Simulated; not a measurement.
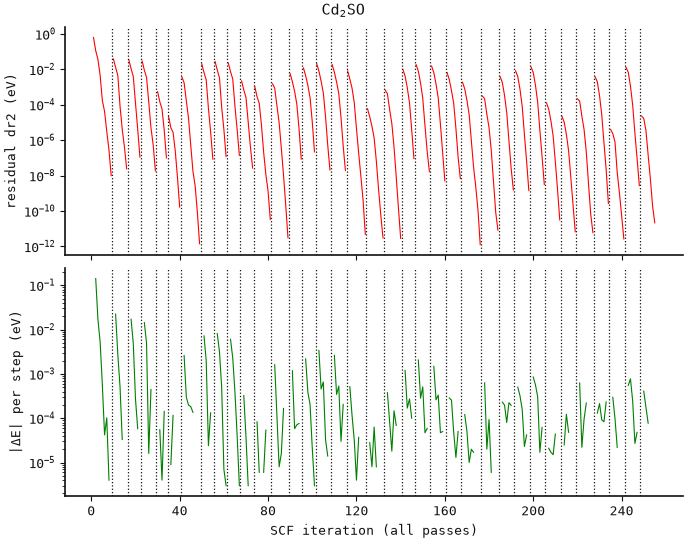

The plot shows the SCF iterations of a calculation: density residual dr2, step-to-step change of the Harris–Foulkes energy. Each stretch between dotted lines is the SCF of one geometry step of a relaxation. Energy differences below 3 × 10⁻⁶ eV aren't drawn. The starting density is a sum of atomic densities corrected by a trained network. Passes 7, 13, 20, 26, 32, 34 and 36 re-solve the same geometry on a plane-wave basis chosen afresh for the new cell.

Cd$_{2}$SO (4 atoms in the cell), run with an electronic-structure code.

```
crystal:
  lattice:
    - [-3.0666682042, 3.0666682042, 4.2148676174]
    - [3.0666682042, -3.0666682042, 4.2148676174]
    - [3.0666682042, 3.0666682042, -4.2148676174]
  atoms:
    - { symbol: Cd, position: [0.7709153568, 0.7709153568, 0.0] }
    - { symbol: Cd, position: [0.2290846432, 0.2290846432, 0.0] }
    - { symbol: S, position: [0.5, 0.5, 0.0] }
    - { symbol: O, position: [0.0, 0.0, 0.0] }
basis:
  ecutwfc: 420
kpoints:
  mp_grid: { grid: [1, 1, 1] }
hamiltonian:
  xc: pbe
scf:
  occupations: { method: gaussian, width: 0.02 }
  max_iter: 100
output:
  forces: true
  eigenvalues: true
  stress: true
relax:
  adjacent_minimum: "off"
  f_tol: 0.01
  max_steps: 80
  cell: { stress_tol: 0.05 }
```

Command:
```bash
dft run input.yaml --threads 1 --pin off --max-ram 2560MiB --backend cpu --events-out ev --progress --plain --runs-dir out
```

Question: How did this run end?

Answer: The run converged; it took 255 iterations in all. There are 36 passes, of 5 to 9 iterations. In pass 1, the residual falls at every step. The relaxation met its thresholds.

Question: Is anything amiss with this input?

Answer: The input holds a fault (one k-point for a small cell). The SCF closed all the same, which doesn't make the results meaningful for the real system.

The run behind this (4 atoms in its input) took 38 s of wall time on one thread of Intel Xeon Gold 6455B (Sapphire Rapids), with a peak memory of 0.53 GiB. The host was shared, and the program was a development build.
